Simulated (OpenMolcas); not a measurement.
GeH2: geometry relaxation (part 1 of 4)

System: GeH2, SMILES [GeH2].
Method: CASSCF/cc-pVDZ (OpenMolcas 26.06).

The geometry comes from this level: PBE0-D4/def2-TZVP.

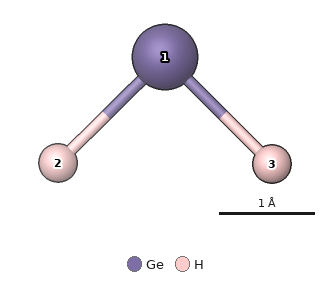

The structure as given in the input (ball-and-stick view, seen on its broad side; atoms are numbered from 1 in the order of the input). Sticks mark near contacts.

Results in brief

| quantity | value |
| --- | --- |
| outcome | converged |
| total energy | −2076.501723 hartree |
| CASSCF energy | −2076.501723 hartree |
| basis functions | 37 |
| hardware | 1 thread of Intel Xeon @ 2.50GHz (Skylake/Cascade Lake), 176 GiB of memory available, shared host |
| wall time | 17 s |
| peak memory | 0.085 GiB |

Input file
```
&gateway
  xbas
  Ge.cc-pVDZ
  H.cc-pVDZ
  End of Basis
  zmat
  Ge1
  H2 1 1.59453
  H3 1 1.594436 2 90.64041
  End of ZMAT
  ricd
>>> COPY $CurrDir/step2.RasOrb $Project.RasOrb
>>> EXPORT MOLCAS_MAXITER=40
>>> Do While

&seward

&rasscf
  fileorb=$Project.RasOrb
  spin=1
  nactel=8 0 0
  inactive=13
  ras2=8
  orblisting=Nothing
  orbappear=Compact

&slapaf
>>> EndDo
```

Launch command:
```bash
export MOLCAS_MEM=1860
pymolcas step9.input > step9.log
```

What the program printed
```
--- Start Module: gateway ---

                                              &GATEWAY

                       available to each process: 1.9 GB of memory, 1 thread

++    Symmetry information:
      ---------------------

                    Character Table for C1

                             E
                    a        1  x, y, xy, Rz, z, xz, Ry, yz, Rx, I
--

++    Basis set information:
      ----------------------

      Basis set label: GE.CC-PVDZ.....

      Electronic valence basis set:
      ------------------
      Associated Effective Charge  32.000000 au
      Associated Actual Charge     32.000000 au
      Nuclear Model: Point charge

      Shell  nPrim  nBasis  Cartesian Spherical Contaminant
         s      14       5        X
         p      11       4        X
         d       6       2                 X

      Basis set label: H.CC-PVDZ.....

      Electronic valence basis set:
      ------------------
      Associated Effective Charge   1.000000 au
      Associated Actual Charge      1.000000 au
      Nuclear Model: Point charge

      Shell  nPrim  nBasis  Cartesian Spherical Contaminant
         s       4       2        X
         p       1       1        X
--

++    Molecular structure info:
      -------------------------

                    ************************************************
                    **** Cartesian Coordinates / bohr, angstrom ****
                    ************************************************

     Center  Label                x              y              z                     x              y              z
        1      GE1              0.000000       0.000000       0.000000              0.000000       0.000000       0.000000
        2      H2               0.000000       0.000000       3.013225              0.000000       0.000000       1.594530
        3      H3               3.012859       0.000000      -0.033677              1.594336       0.000000      -0.017821

                    ***************************************
                    *    InterNuclear Distances / bohr    *
                    ***************************************

               1 GE1           2 H2            3 H3
    1 GE1      0.000000
    2 H2       3.013225        0.000000
    3 H3       3.013047        4.284966        0.000000

                    *******************************************
                    *    InterNuclear Distances / angstrom    *
                    *******************************************

               1 GE1           2 H2            3 H3
    1 GE1      0.000000
    2 H2       1.594530        0.000000
    3 H3       1.594436        2.267506        0.000000
--

            Nuclear Potential Energy             21.47370184 au

--- Stop Module: gateway /rc=_RC_ALL_IS_WELL_ ---

>>> COPY step2.RasOrb step9.RasOrb

>>> EXPORT MOLCAS_MAXITER = 40

--- Start Module: seward ---

                                              &SEWARD

                       available to each process: 1.9 GB of memory, 1 thread

               SEWARD will generate:
                  Multipole Moment integrals up to order  2
                  Kinetic Energy integrals
                  Nuclear Attraction integrals (point charge)
                  One-Electron Hamiltonian integrals
                  Velocity integrals
                  Orbital angular momentum around (  0.0400   0.0000   0.0395 )
                  Velocity quadrupole around (  0.0400   0.0000   0.0395 )
                  RI decomposed two-electron repulsion integrals stored Cholesky style
                   - acCD auxiliary basis
                   - CD Threshold:   1.00E-04

                   Integrals are discarded if absolute value <: 1.00E-14
                   Integral cutoff threshold is set to       <: 1.00E-16

            Nuclear Potential Energy             21.47370184 au

      Basis set specifications :
      Symmetry species         a
      Basis functions           37

--- Stop Module: seward /rc=_RC_ALL_IS_WELL_ ---

--- Start Module: rasscf ---

                                              &RASSCF

                       available to each process: 1.9 GB of memory, 1 thread

      Header of the ONEINT file:
      --------------------------

      OrdInt status: non-squared

      Cartesian coordinates in angstrom:
      -----------------------------------------------------
      No.  Label        X            Y            Z
      -----------------------------------------------------
       1   GE1        0.00000000   0.00000000   0.00000000
       2   H2         0.00000000   0.00000000   1.59453000
       3   H3         1.59433640   0.00000000  -0.01782106
      -----------------------------------------------------
      Nuclear repulsion energy =   21.47370184

++    Wave function specifications:
      -----------------------------

      Number of closed shell electrons          26
      Number of electrons in active shells       8
      Max number of holes in RAS1 space          0
      Max nr of electrons in RAS3 space          0
      Number of inactive orbitals               13
      Number of active orbitals                  8
      Number of secondary orbitals              16
      Spin quantum number                      0.0
      State symmetry                             1
--

++    Orbital specifications:
      -----------------------

      Symmetry species                           1
                                                 a
      Frozen orbitals                            0
      Inactive orbitals                         13
      Active orbitals                            8
      RAS1 orbitals                              0
      RAS2 orbitals                              8
      RAS3 orbitals                              0
      Secondary orbitals                        16
      Deleted orbitals                           0
      Number of basis functions                 37
--

++    CI expansion specifications:
      ----------------------------

      Number of CSFs                          1764
      Number of spin combinations             2485
      Number of determinants                  4900
      Number of root(s) required                 1
      Root chosen for geometry opt.              1
      CI root used                               1

      highest root included in the CI            1
      max. size of the explicit Hamiltonian    200
--

++    Optimization specifications:
      ----------------------------

      RASSCF algorithm: LK RI/DF
      Maximum number of macro iterations       200
      Maximum number of SX iterations          100
      Threshold for RASSCF energy            1.000E-08
      Threshold for max MO rotation          1.000E-01
      Threshold for max BLB element          1.000E-04
      Level shift parameter                  5.000E-01
      Make Quasi-Newton update
--

      The MO-coefficients are taken from the file:
      step9.RasOrb
      Title: RASSCF average (pseudo-natural) orbitals

      Total molecular charge    0.00

      ************************************************************************************************************************
      *                                            Wave function control section                                             *
      ************************************************************************************************************************

                                         RASSCF iterations: Energy and convergence statistics
                                         ----------------------------------------------------

          iter iter root      energy       change     param      element    value   shift minimum  type update hh:mm:ss
 Nr of preliminary CI iterations:   3
      Total energies have been shifted. Add                -2000.00 au
        1   1   19    1   -76.48598644    0.00E+00  -2.65E-01*  16  31 1 -2.06E-02*  0.00   0.00    SX    NO    0:00:00
        2   3   11    1   -76.49679755   -1.08E-02*  1.85E-01*  17  30 1  1.05E-02*  0.00   0.00    SX    NO    0:00:00
        3   3   11    1   -76.49998957   -3.19E-03*  2.15E-01*  18  28 1  3.28E-03*  0.00   0.00    SX    NO    0:00:00
        4   3   10    1   -76.50086063   -8.71E-04*  2.00E-01*  15  29 1 -1.53E-03*  0.00   0.00    SX    NO    0:00:00
        5   3   10    1   -76.50117453   -3.14E-04*  1.82E-01*  15  30 1  8.29E-04*  0.00   2.50    LS   YES    0:00:00
        6   4   10    1   -76.50134942   -1.75E-04*  1.45E-01*  11  21 1  8.34E-04*  0.00   2.16    LS   YES    0:00:00
        7   4   10    1   -76.50141336   -6.39E-05* -1.21E-01*  11  21 1  8.25E-04*  0.00   1.46    QN   YES    0:00:00
        8   4    9    1   -76.50145436   -4.10E-05* -1.10E-01*  11  21 1  5.50E-04*  0.00   2.18    LS   YES    0:00:00
        9   4    9    1   -76.50147105   -1.67E-05*  2.05E-02   18  28 1 -4.34E-04*  0.00   1.31    QN   YES    0:00:00
       10   4    8    1   -76.50148062   -9.57E-06*  9.08E-03   15  30 1 -1.51E-04*  0.00   1.45    LS   YES    0:00:00
       11   3    8    1   -76.50148166   -1.04E-06*  1.57E-02   17  30 1  1.69E-04*  0.00   1.02    QN   YES    0:00:00
       12   4    8    1   -76.50148243   -7.72E-07*  1.14E-02   11  21 1 -8.89E-05   0.00   1.74    LS   YES    0:00:00
       13   3    7    1   -76.50148260   -1.74E-07*  1.80E-03   17  35 1  6.55E-05   0.00   1.03    QN   YES    0:00:00
       14   3    7    1   -76.50148272   -1.24E-07*  1.21E-03   17  22 1  3.16E-05   0.00   1.67    LS   YES    0:00:00
       15   3    6    1   -76.50148275   -2.41E-08*  1.15E-03   17  22 1  3.49E-05   0.00   1.01    QN   YES    0:00:00
       16   3    6    1   -76.50148276   -1.40E-08*  5.03E-04   17  22 1  1.28E-05   0.00   1.59    QN   YES    0:00:00
       17   1    5    1   -76.50148277   -2.36E-09   4.07E-04   17  29 1 -3.30E-06   0.00   0.87    QN   YES    0:00:00
      Convergence after 17 iterations
       18   1    5    1   -76.50148277   -1.98E-10   4.07E-04   17  29 1 -1.09E-06   0.00   0.87    QN   YES    0:00:00

      ************************************************************************************************************************
                                                      Wave function printout:
                       occupation of active orbitals, and spin coupling of open shells (u,d: Spin up or down)
      ************************************************************************************************************************

      Note: transformation to natural orbitals
      has been made, which may change the order of the CSFs.

      printout of CI-coefficients larger than  0.05 for root  1
      energy=   -2076.501483
      conf/sym  11111111     Coeff  Weight
             1  22220000  -0.96729 0.93565
            18  22202000   0.16676 0.02781
            20  22200200   0.05005 0.00250
            32  22ud0ud0   0.06298 0.00397
            60  22020200   0.07575 0.00574
            63  22020020   0.05509 0.00303
            72  2ud20ud0   0.08470 0.00717
           122  22uu0d0d  -0.05151 0.00265

      Natural orbitals and occupation numbers for root  1
      sym 1:   1.999681   1.980827   1.964841   1.923512   0.061333   0.035281   0.026064   0.008461

      ************************************************************************************************************************
      *                                                    Final results                                                     *
      ************************************************************************************************************************

++    Final optimization conditions:
      ------------------------------

      Average CI energy                           -2076.50148277
      RASSCF energy for state  1                  -2076.50148277
      Super-CI energy                                -0.00000000
      RASSCF energy change                            0.00000000
      Max change in MO coefficients               4.022E-04
      Max non-diagonal density matrix element     4.072E-04
      Maximum BLB matrix element                 -1.089E-06
      (orbital pair  17,  29 in symmetry   1)
      Norm of electronic gradient            2.914E-06
--

      Final state energy(ies):
      ------------------------

::    RASSCF root number  1 Total energy:  -2076.50148277
      Von Neumann Entropy (Root   1) =  0.46512

      Mulliken population analysis for root number:  1
      -----------------------------------------------

++    Molecular charges:
      ------------------

      Mulliken charges per centre
      ---------------------------

                GE1     H2      H3
      Total   31.7873  1.1064  1.1063

      N-E      0.2127 -0.1064 -0.1063

      Total electronic charge=   34.000000

      Total            charge=   -0.000000
--

      Expectation values of various properties for root number:  1
      -----------------------------------------------------------

++    Molecular properties:
      ---------------------

      Charge (e):
                      =   -0.0000
      Dipole Moment (debye):
      Origin of the operator (angstrom)=    0.0212    0.0000    0.0209
                   X=  2.0369E-03               Y=  1.1461E-13               Z=  1.7431E-03           Total=  2.6809E-03
      Quadrupole Moment (debye*angstrom):
      Origin of the operator (angstrom)=    0.0212    0.0000    0.0209
                  XX= -2.1532E+01              XY=  1.8841E-13              XZ= -8.4961E-01              YY= -1.6307E+01
                  YZ= -5.2815E-13              ZZ= -2.1514E+01
      In traceless form (debye*angstrom)
                  XX= -2.6224E+00              XY=  2.8261E-13              XZ= -1.2744E+00              YY=  5.2166E+00
                  YZ= -7.9223E-13              ZZ= -2.5942E+00
--

      Average orbitals are written to the RASORB file
      Natural orbitals for root   1 are written to the RASORB.1 file
      Spin density orbitals for root   1 are written to the SPDORB.1 file

--- Stop Module: rasscf /rc=_RC_ALL_IS_WELL_ ---
--- Module rasscf spent 1 second ---

--- Start Module: slapaf ---

                                              &SLAPAF

                       available to each process: 1.9 GB of memory, 1 thread

--- Stop Module: slapaf /rc=_RC_INVOKED_OTHER_MODULE_ ---

--- Start Module: alaska ---

                                              &ALASKA

                       available to each process: 1.9 GB of memory, 1 thread

                     Threshold for contributions to the gradient: 1.000E-07

                    ********************************************
                    * Symmetry Adapted Cartesian Displacements *
                    ********************************************
```
